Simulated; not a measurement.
Geometry relaxation of CH2Si (part 1 of 2)

The run: geometry relaxation of CH2Si (slab, 8 atoms in the cell). Method and program: DFT PBE+D3(BJ), scalar-relativistic, plane waves, PAW, no spin polarisation.

The input holds or restrains some coordinates. Forces given for the steps count only the free coordinates. Figures and captions count atoms from 1; the log counts them from 0 in places.

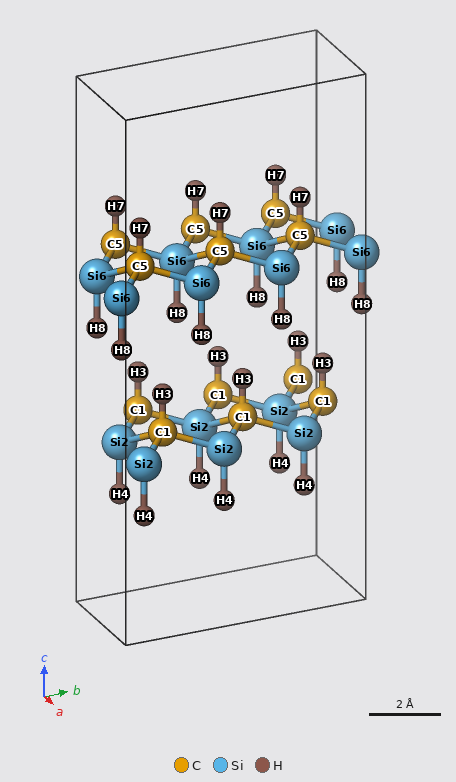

*The starting structure (ball-and-stick view of the 2 × 3 repeat of the cell, with the vacuum cut short, seen slightly off an axis; atoms are numbered from 1 in the order of the input). An atom can appear more than once, as a periodic image.*

Near neighbours in the periodic cell (some may lie outside the picture): C has 1 H at 1.11 Å and 3 Si at 1.89 Å; Si has 3 C at 1.89 Å and 1 H at 1.49 to 1.50 Å; H has 1 C at 1.11 Å; H has 1 Si at 1.49 to 1.50 Å.

**Input file**
```yaml
crystal:
  lattice:
    - [3.1097591891, 0.0, 0.0]
    - [-1.5548795945, 2.6931304574, 0.0]
    - [0.0, 0.0, 23.8580033792]
  atoms:
    - { symbol: C, position: [0.3333333333, 0.6666666667, 0.2754407329] }
    - { symbol: Si, position: [0.6666666667, 0.3333333333, 0.2513101074] }
    - { symbol: H, position: [0.3333333333, 0.6666666667, 0.3217681514] }
    - { symbol: H, position: [0.6666666667, 0.3333333333, 0.1886159512] }
    - { symbol: C, position: [0.5, 1.3333333333, 0.4879953733] }
    - { symbol: Si, position: [0.8333333333, 1.0, 0.4638117729] }
    - { symbol: H, position: [0.5, 1.3333333333, 0.534363805] }
    - { symbol: H, position: [0.8333333333, 1.0, 0.4011824127] }
basis:
  ecutwfc: 420
kpoints:
  mp_grid: { grid: [9, 9, 1] }
hamiltonian:
  xc: pbe
  dispersion: d3bj
scf:
  occupations: { method: gaussian, width: 0.05 }
output:
  forces: true
  eigenvalues: true
relax:
  adjacent_minimum: "off"
  f_tol: 0.003
  max_steps: 20
  constraints: [{ site: 3 }, { sites: [0, 1, 2, 4, 5, 6, 7], fix: xy }]
efield:
  axis: 3
  dipole_correction: true
  ramp_width: 0.04
```

Hardware: 1 thread of Arm Neoverse V1, 24 GiB of memory available, shared host.

Run as:
```bash
dft run input.yaml --threads 1 --pin off --max-ram 3072MiB --backend cpu --events-out ev --progress --plain --runs-dir out
```

**The program's output**
```
Engine: dft, aarch64-unknown-linux-gnu
Pseudopotentials: kind: paw
Pseudopotential: C, paw, valence charge 4, recommended cutoff 420 eV (normal), C.paw
Pseudopotential: Si, paw, valence charge 4, recommended cutoff 420 eV (normal), Si.paw
Pseudopotential: H, paw, valence charge 1, recommended cutoff 420 eV (normal), H.paw
Functional definition: PBE
  parameter kappa = 0.804
  parameter beta = 0.06672455060314922
  exchange = pbe_x(kappa = kappa, mu = beta*pi^2/3)
  correlation = pbe_c(beta = beta)
Crystal: 8 atoms, lattice volume = 199.810 Å³
Basis set: ecut = 420 eV, 3859 PW (Γ), exchange–correlation on 48×48×320 points (8 copies of the dense FFT grid, shifted against one another)
Bands: 18, of which v1, the nominal top of the filled ones, is band 10 counted from 1 (9 counted from 0)
Symmetry: 1 space group operations
Space group: P1 (ITA 1), of the structure as read, at distance tolerance 5.8e-5 Å
k-points: 41 of 81 (time reversal used)
Non-local potential: C, projectors of the file, l = 0: 2, l = 1: 2, l = 2: 1
Non-local potential: Si, projectors of the file, l = 0: 2, l = 1: 2, l = 2: 2
Non-local potential: H, projectors of the file, l = 0: 2, l = 1: 1
PAW form: soft (Blöchl's): semilocal exchange-correlation on the pseudo side does not see the compensation charge
PAW one-centre angular grid: C, 110 points (default); XC on 64 Gauss nodes
PAW one-centre angular grid: Si, 110 points (default); XC on 64 Gauss nodes
PAW one-centre angular grid: H, 110 points (default); XC on 64 Gauss nodes
Initial density: superposition of atomic densities (neutral atoms: chi_scale 0, normalization atom), corrected by the library's trained network
Initial wavefunctions: pseudopotential atomic-orbital guess
Functional: x = pbe(κ = 0.804, μ = 0.2195149727645171), c = pbe(β = 0.06672455060314922)
SCF iter   1: F=—  HF=-1838.813953 eV  |F-HF|=—  |Δ(HF+E_count)|=         —  Δρ=2.37e-3  dr2=4.00e-2  ethr=1.77e-3  p=0.083 e·Å  D=7.50e-2 V/Å  ΔV_dip=-1.79 eV  dr2_dipole=7.03e-3  V_vac-E_F(+/−)=2.76/4.55 eV  ⟨swp⟩=8.1  Hψ=5491  notcnv=0  defer=4
efield: sawtooth ramp at fractional position 0.8415 (placed from the atoms, in the widest stretch of the axis that holds none; the zero of the levels goes with the place), width 0.0400; the density the first Hamiltonian is built on has a dipole p = 0.083 e·Å; the dipole correction subtracts the counter field D = 7.50e-2 V/Å, which shifts the + side's vacuum level by -1.79 eV against the − side's; the planar-averaged density in the ramp window peaks in size at 3.0e-5 e/Å³
preconditioner: auto → none  [insulator: Δε(μ)=3.228 eV  Ē_g=11.854 eV  σ=0.050 eV  W_gap=1.00  n_scr=14 (ndim 8)  ℏωp=11.7 eV  f_vac=0.556  D(μ)=0.00/eV (n_scr^D=0)  ε∞_Penn≈2.0]
SCF iter   2: F=—  HF=-1838.797965 eV  |F-HF|=—  |Δ(HF+E_count)|=   1.60e-2  Δρ=1.49e-3  dr2=7.59e-3  ethr=2.00e-4  p=0.145 e·Å  D=1.31e-1 V/Å  ΔV_dip=-3.14 eV  dr2_dipole=1.47e-7  V_vac-E_F(+/−)=2.00/5.14 eV  ⟨swp⟩=3.9  Hψ=1680  notcnv=0  defer=138
SCF iter   3: F=—  HF=-1838.798139 eV  |F-HF|=—  |Δ(HF+E_count)|=   1.74e-4  Δρ=5.92e-4  dr2=2.53e-3  ethr=3.80e-5  p=0.145 e·Å  D=1.32e-1 V/Å  ΔV_dip=-3.14 eV  dr2_dipole=9.05e-4  V_vac-E_F(+/−)=1.91/5.05 eV  ⟨swp⟩=2.1  Hψ=1458  notcnv=0  defer=131
SCF iter   4: F=—  HF=-1838.797816 eV  |F-HF|=—  |Δ(HF+E_count)|=   3.24e-4  Δρ=3.96e-4  dr2=8.70e-4  ethr=1.27e-5  p=0.164 e·Å  D=1.48e-1 V/Å  ΔV_dip=-3.54 eV  dr2_dipole=1.39e-4  V_vac-E_F(+/−)=1.76/5.30 eV  ⟨swp⟩=2.7  Hψ=1119  notcnv=0  defer=131
SCF iter   5: F=—  HF=-1838.797704 eV  |F-HF|=—  |Δ(HF+E_count)|=   1.11e-4  Δρ=1.48e-4  dr2=6.33e-5  ethr=4.35e-6  p=0.161 e·Å  D=1.46e-1 V/Å  ΔV_dip=-3.48 eV  dr2_dipole=2.12e-6  V_vac-E_F(+/−)=1.76/5.24 eV  ⟨swp⟩=1.5  Hψ=1038  notcnv=0  defer=131
SCF iter   6: F=—  HF=-1838.797682 eV  |F-HF|=—  |Δ(HF+E_count)|=   2.22e-5  Δρ=3.84e-5  dr2=4.19e-6  ethr=3.17e-7  p=0.161 e·Å  D=1.46e-1 V/Å  ΔV_dip=-3.49 eV  dr2_dipole=4.75e-7  V_vac-E_F(+/−)=1.74/5.23 eV  ⟨swp⟩=2.0  Hψ=909  notcnv=0  defer=131
SCF iter   7: F=—  HF=-1838.797685 eV  |F-HF|=—  |Δ(HF+E_count)|=   2.72e-6  Δρ=1.73e-5  dr2=1.22e-6  ethr=2.10e-8  p=0.161 e·Å  D=1.46e-1 V/Å  ΔV_dip=-3.48 eV  dr2_dipole=8.73e-8  V_vac-E_F(+/−)=1.74/5.22 eV  ⟨swp⟩=2.3  Hψ=951  notcnv=0  defer=131
iter 8 did not close the SCF: its close was put off until two iterations running show no level that it waits for move by more than its bar (scf_convergence_deferred on its scf_iter line)
SCF iter   8: F=-1838.797685 eV  HF=-1838.797685 eV  |F-HF|=1.03e-7  |Δ(HF+E_count)|=   3.39e-9  Δρ=8.21e-6  dr2=6.49e-8  ethr=1.12e-9  p=0.161 e·Å  D=1.46e-1 V/Å  ΔV_dip=-3.48 eV  dr2_dipole=4.30e-10  V_vac-E_F(+/−)=1.74/5.22 eV  ⟨swp⟩=14.4  Hψ=5106  notcnv=0
iter 9 did not close the SCF: its close was put off until two iterations running show no level that it waits for move by more than its bar (scf_convergence_deferred on its scf_iter line)
SCF iter   9: F=-1838.797685 eV  HF=-1838.797685 eV  |F-HF|=1.98e-9  |Δ(HF+E_count)|=   1.16e-7  Δρ=1.31e-6  dr2=3.36e-9  ethr=3.24e-10  p=0.161 e·Å  D=1.46e-1 V/Å  ΔV_dip=-3.48 eV  dr2_dipole=1.21e-10  V_vac-E_F(+/−)=1.74/5.22 eV  ⟨swp⟩=8.7  Hψ=3769  notcnv=0
iter 10 did not close the SCF: its close was put off until two iterations running show no level that it waits for move by more than its bar (scf_convergence_deferred on its scf_iter line)
SCF iter  10: F=-1838.797685 eV  HF=-1838.797685 eV  |F-HF|=1.70e-10  |Δ(HF+E_count)|=   3.41e-9  Δρ=3.60e-7  dr2=2.82e-10  ethr=1.68e-11  p=0.161 e·Å  D=1.46e-1 V/Å  ΔV_dip=-3.48 eV  dr2_dipole=3.21e-13  V_vac-E_F(+/−)=1.74/5.22 eV  ⟨swp⟩=2.9  Hψ=2580  notcnv=0
SCF iter  11: F=-1838.797685 eV  HF=-1838.797685 eV  |F-HF|=6.21e-11  |Δ(HF+E_count)|=  2.38e-10  Δρ=1.22e-7  dr2=2.53e-11  ethr=1.41e-12  p=0.161 e·Å  D=1.46e-1 V/Å  ΔV_dip=-3.48 eV  dr2_dipole=3.25e-14  V_vac-E_F(+/−)=1.74/5.22 eV  ⟨swp⟩=1.2  Hψ=1998  notcnv=0
SCF 1 converged in 11 iterations: F = -1838.797685 eV  dr2 = 2.53e-11
  greatest PAW one-centre occupation: 0.646 electrons in one spin orbital (limit 2), on the C atom at site 0 (counted from 0), in its partial waves of l = 0
relax step   1: F+E_penalty+E_count = -1838.79768487 eV  Δ(F+E_penalty+E_count) = +0.000e0 eV  max|allowed force component| = 1.382e-2 eV/Å  Δτ_max = 0.0000 Å  (11 SCF iters, dr2 threshold 2.25e-7 eV, accepted)
Initial density: handed on by an earlier stage of this run
Initial wavefunctions: those handed on with the density
iter 1 solved again at ethr=2.18e-4 eV; its pass at ethr=3.10e-3 eV (dr2=4.36e-2 eV) is discarded
SCF iter   1: F=—  HF=-1838.808003 eV  |F-HF|=—  |Δ(HF+E_count)|=         —  Δρ=5.35e-3  dr2=4.69e-2  ethr=2.18e-4  p=0.161 e·Å  D=1.46e-1 V/Å  ΔV_dip=-3.48 eV  dr2_dipole=1.26e-3  V_vac-E_F(+/−)=1.68/5.16 eV  ⟨swp⟩=1.1  Hψ=3704  notcnv=0  defer=135
efield: sawtooth ramp at fractional position 0.8415 (handed on by an earlier solve), width 0.0400; the density the first Hamiltonian is built on has a dipole p = 0.161 e·Å; the dipole correction subtracts the counter field D = 1.46e-1 V/Å, which shifts the + side's vacuum level by -3.48 eV against the − side's; the planar-averaged density in the ramp window peaks in size at 1.1e-6 e/Å³
preconditioner: auto → none  [insulator: Δε(μ)=2.173 eV  Ē_g=11.655 eV  σ=0.050 eV  W_gap=1.00  n_scr=14 (ndim 8)  ℏωp=11.7 eV  f_vac=0.567  D(μ)=0.00/eV (n_scr^D=0)  ε∞_Penn≈2.0]
SCF iter   2: F=—  HF=-1838.803835 eV  |F-HF|=—  |Δ(HF+E_count)|=   4.17e-3  Δρ=1.72e-3  dr2=2.08e-2  ethr=2.18e-4  p=0.187 e·Å  D=1.70e-1 V/Å  ΔV_dip=-4.05 eV  dr2_dipole=3.45e-3  V_vac-E_F(+/−)=1.39/5.44 eV  ⟨swp⟩=3.3  Hψ=1364  notcnv=0  defer=132
SCF iter   3: F=—  HF=-1838.799204 eV  |F-HF|=—  |Δ(HF+E_count)|=   4.63e-3  Δρ=1.77e-3  dr2=4.76e-3  ethr=1.04e-4  p=0.159 e·Å  D=1.44e-1 V/Å  ΔV_dip=-3.43 eV  dr2_dipole=2.35e-4  V_vac-E_F(+/−)=1.75/5.18 eV  ⟨swp⟩=2.8  Hψ=1362  notcnv=0  defer=135
SCF iter   4: F=—  HF=-1838.798670 eV  |F-HF|=—  |Δ(HF+E_count)|=   5.33e-4  Δρ=6.90e-4  dr2=7.26e-4  ethr=2.38e-5  p=0.162 e·Å  D=1.46e-1 V/Å  ΔV_dip=-3.49 eV  dr2_dipole=1.51e-6  V_vac-E_F(+/−)=1.73/5.22 eV  ⟨swp⟩=1.9  Hψ=711  notcnv=0  defer=136
SCF iter   5: F=—  HF=-1838.798581 eV  |F-HF|=—  |Δ(HF+E_count)|=   8.86e-5  Δρ=1.66e-4  dr2=3.30e-5  ethr=3.63e-6  p=0.160 e·Å  D=1.45e-1 V/Å  ΔV_dip=-3.46 eV  dr2_dipole=3.03e-6  V_vac-E_F(+/−)=1.75/5.21 eV  ⟨swp⟩=2.3  Hψ=904  notcnv=0  defer=136
SCF iter   6: F=—  HF=-1838.798629 eV  |F-HF|=—  |Δ(HF+E_count)|=   4.76e-5  Δρ=4.87e-5  dr2=8.49e-6  ethr=1.65e-7  p=0.161 e·Å  D=1.46e-1 V/Å  ΔV_dip=-3.48 eV  dr2_dipole=1.21e-6  V_vac-E_F(+/−)=1.74/5.22 eV  ⟨swp⟩=2.1  Hψ=974  notcnv=0  defer=136
SCF iter   7: F=—  HF=-1838.798606 eV  |F-HF|=—  |Δ(HF+E_count)|=   2.29e-5  Δρ=1.26e-5  dr2=1.38e-7  ethr=4.25e-8  p=0.160 e·Å  D=1.45e-1 V/Å  ΔV_dip=-3.47 eV  dr2_dipole=1.96e-12  V_vac-E_F(+/−)=1.75/5.21 eV  ⟨swp⟩=2.1  Hψ=869  notcnv=0  defer=137
SCF iter   8: F=—  HF=-1838.798606 eV  |F-HF|=—  |Δ(HF+E_count)|=   1.12e-7  Δρ=5.39e-6  dr2=2.87e-8  ethr=6.89e-10  p=0.160 e·Å  D=1.45e-1 V/Å  ΔV_dip=-3.47 eV  dr2_dipole=5.90e-10  V_vac-E_F(+/−)=1.75/5.21 eV  ⟨swp⟩=2.1  Hψ=988  notcnv=0  defer=137
iter 9 did not close the SCF: its close was put off until two iterations running show no level that it waits for move by more than its bar (scf_convergence_deferred on its scf_iter line)
SCF iter   9: F=-1838.798606 eV  HF=-1838.798606 eV  |F-HF|=8.76e-10  |Δ(HF+E_count)|=   2.02e-8  Δρ=1.22e-6  dr2=1.73e-9  ethr=5.97e-11  p=0.160 e·Å  D=1.45e-1 V/Å  ΔV_dip=-3.47 eV  dr2_dipole=5.54e-11  V_vac-E_F(+/−)=1.75/5.21 eV  ⟨swp⟩=12.2  Hψ=4313  notcnv=0
iter 10 did not close the SCF: its close was put off until two iterations running show no level that it waits for move by more than its bar (scf_convergence_deferred on its scf_iter line)
SCF iter  10: F=-1838.798606 eV  HF=-1838.798606 eV  |F-HF|=4.77e-11  |Δ(HF+E_count)|=   1.39e-9  Δρ=2.91e-7  dr2=8.46e-11  ethr=8.66e-12  p=0.160 e·Å  D=1.45e-1 V/Å  ΔV_dip=-3.47 eV  dr2_dipole=4.99e-13  V_vac-E_F(+/−)=1.75/5.21 eV  ⟨swp⟩=3.5  Hψ=2644  notcnv=0
SCF iter  11: F=-1838.798606 eV  HF=-1838.798606 eV  |F-HF|=4.55e-13  |Δ(HF+E_count)|=  6.64e-11  Δρ=5.23e-8  dr2=3.64e-12  ethr=1.00e-12  p=0.160 e·Å  D=1.45e-1 V/Å  ΔV_dip=-3.47 eV  dr2_dipole=3.12e-15  V_vac-E_F(+/−)=1.75/5.21 eV  ⟨swp⟩=2.3  Hψ=2270  notcnv=0
SCF 2 converged in 11 iterations: F = -1838.798606 eV  dr2 = 3.64e-12
relax step   2: F+E_penalty+E_count = -1838.79860625 eV  Δ(F+E_penalty+E_count) = -9.214e-4 eV  max|allowed force component| = 7.047e-3 eV/Å  Δτ_max = 0.0539 Å  (11 SCF iters, accepted)
iter 1 solved again at ethr=4.25e-4 eV; its pass at ethr=3.10e-3 eV (dr2=8.50e-2 eV) is discarded
SCF iter   1: F=—  HF=-1838.818056 eV  |F-HF|=—  |Δ(HF+E_count)|=         —  Δρ=7.52e-3  dr2=9.29e-2  ethr=4.25e-4  p=0.160 e·Å  D=1.45e-1 V/Å  ΔV_dip=-3.47 eV  dr2_dipole=2.89e-3  V_vac-E_F(+/−)=1.66/5.12 eV  ⟨swp⟩=1.0  Hψ=3726  notcnv=0  defer=137
efield: sawtooth ramp at fractional position 0.8415 (handed on by an earlier solve), width 0.0400; the density the first Hamiltonian is built on has a dipole p = 0.160 e·Å; the dipole correction subtracts the counter field D = 1.45e-1 V/Å, which shifts the + side's vacuum level by -3.47 eV against the − side's; the planar-averaged density in the ramp window peaks in size at 4.0e-7 e/Å³
preconditioner: auto → none  [insulator: Δε(μ)=2.255 eV  Ē_g=11.668 eV  σ=0.050 eV  W_gap=1.00  n_scr=14 (ndim 8)  ℏωp=11.7 eV  f_vac=0.571  D(μ)=0.00/eV (n_scr^D=0)  ε∞_Penn≈2.0]
SCF iter   2: F=—  HF=-1838.809581 eV  |F-HF|=—  |Δ(HF+E_count)|=   8.47e-3  Δρ=2.43e-3  dr2=3.98e-2  ethr=4.25e-4  p=0.200 e·Å  D=1.81e-1 V/Å  ΔV_dip=-4.33 eV  dr2_dipole=7.69e-3  V_vac-E_F(+/−)=1.24/5.57 eV  ⟨swp⟩=3.8  Hψ=1423  notcnv=0  defer=136
SCF iter   3: F=—  HF=-1838.800296 eV  |F-HF|=—  |Δ(HF+E_count)|=   9.28e-3  Δρ=2.47e-3  dr2=9.14e-3  ethr=1.99e-4  p=0.158 e·Å  D=1.43e-1 V/Å  ΔV_dip=-3.41 eV  dr2_dipole=5.16e-4  V_vac-E_F(+/−)=1.75/5.16 eV  ⟨swp⟩=3.0  Hψ=1419  notcnv=0  defer=139
SCF iter   4: F=—  HF=-1838.799270 eV  |F-HF|=—  |Δ(HF+E_count)|=   1.03e-3  Δρ=9.65e-4  dr2=1.41e-3  ethr=4.57e-5  p=0.162 e·Å  D=1.46e-1 V/Å  ΔV_dip=-3.49 eV  dr2_dipole=2.40e-6  V_vac-E_F(+/−)=1.73/5.23 eV  ⟨swp⟩=2.0  Hψ=827  notcnv=0  defer=138
SCF iter   5: F=—  HF=-1838.799103 eV  |F-HF|=—  |Δ(HF+E_count)|=   1.68e-4  Δρ=2.32e-4  dr2=6.49e-5  ethr=7.05e-6  p=0.160 e·Å  D=1.45e-1 V/Å  ΔV_dip=-3.45 eV  dr2_dipole=6.06e-6  V_vac-E_F(+/−)=1.75/5.20 eV  ⟨swp⟩=2.2  Hψ=883  notcnv=0  defer=138
SCF iter   6: F=—  HF=-1838.799033 eV  |F-HF|=—  |Δ(HF+E_count)|=   6.96e-5  Δρ=7.12e-5  dr2=1.56e-5  ethr=3.24e-7  p=0.161 e·Å  D=1.45e-1 V/Å  ΔV_dip=-3.47 eV  dr2_dipole=1.81e-6  V_vac-E_F(+/−)=1.75/5.22 eV  ⟨swp⟩=2.3  Hψ=1012  notcnv=0  defer=138
SCF iter   7: F=—  HF=-1838.799032 eV  |F-HF|=—  |Δ(HF+E_count)|=   1.36e-6  Δρ=1.78e-5  dr2=2.60e-7  ethr=7.80e-8  p=0.160 e·Å  D=1.45e-1 V/Å  ΔV_dip=-3.46 eV  dr2_dipole=6.62e-13  V_vac-E_F(+/−)=1.75/5.21 eV  ⟨swp⟩=2.0  Hψ=770  notcnv=0  defer=138
SCF iter   8: F=—  HF=-1838.799008 eV  |F-HF|=—  |Δ(HF+E_count)|=   2.31e-5  Δρ=7.28e-6  dr2=5.71e-8  ethr=1.30e-9  p=0.160 e·Å  D=1.45e-1 V/Å  ΔV_dip=-3.46 eV  dr2_dipole=1.34e-9  V_vac-E_F(+/−)=1.75/5.21 eV  ⟨swp⟩=2.0  Hψ=1131  notcnv=0  defer=141
iter 9 did not close the SCF: its close was put off until two iterations running show no level that it waits for move by more than its bar (scf_convergence_deferred on its scf_iter line)
SCF iter   9: F=-1838.799009 eV  HF=-1838.799009 eV  |F-HF|=1.61e-9  |Δ(HF+E_count)|=   3.59e-8  Δρ=1.63e-6  dr2=3.06e-9  ethr=4.50e-11  p=0.160 e·Å  D=1.45e-1 V/Å  ΔV_dip=-3.46 eV  dr2_dipole=1.39e-10  V_vac-E_F(+/−)=1.75/5.21 eV  ⟨swp⟩=11.4  Hψ=4701  notcnv=0
iter 10 did not close the SCF: its close was put off until two iterations running show no level that it waits for move by more than its bar (scf_convergence_deferred on its scf_iter line)
SCF iter  10: F=-1838.799009 eV  HF=-1838.799009 eV  |F-HF|=1.13e-10  |Δ(HF+E_count)|=   2.49e-9  Δρ=4.13e-7  dr2=1.68e-10  ethr=1.53e-11  p=0.160 e·Å  D=1.45e-1 V/Å  ΔV_dip=-3.46 eV  dr2_dipole=6.81e-13  V_vac-E_F(+/−)=1.75/5.21 eV  ⟨swp⟩=3.6  Hψ=2724  notcnv=0
SCF iter  11: F=-1838.799009 eV  HF=-1838.799009 eV  |F-HF|=2.27e-13  |Δ(HF+E_count)|=  1.38e-10  Δρ=8.43e-8  dr2=1.42e-11  ethr=1.00e-12  p=0.160 e·Å  D=1.45e-1 V/Å  ΔV_dip=-3.46 eV  dr2_dipole=1.16e-12  V_vac-E_F(+/−)=1.75/5.21 eV  ⟨swp⟩=2.6  Hψ=2490  notcnv=0
SCF 3 converged in 11 iterations: F = -1838.799009 eV  dr2 = 1.42e-11
relax step   3: F+E_penalty+E_count = -1838.79900852 eV  Δ(F+E_penalty+E_count) = -4.023e-4 eV  max|allowed force component| = 9.097e-3 eV/Å  Δτ_max = 0.0752 Å  (11 SCF iters, accepted)
```

Time and hardware: the PBE+D3(BJ) relaxation behind this (8 atoms in its input) took 97 s (wall time) on one thread of Arm Neoverse V1. The machine was shared, and the program was a development build.
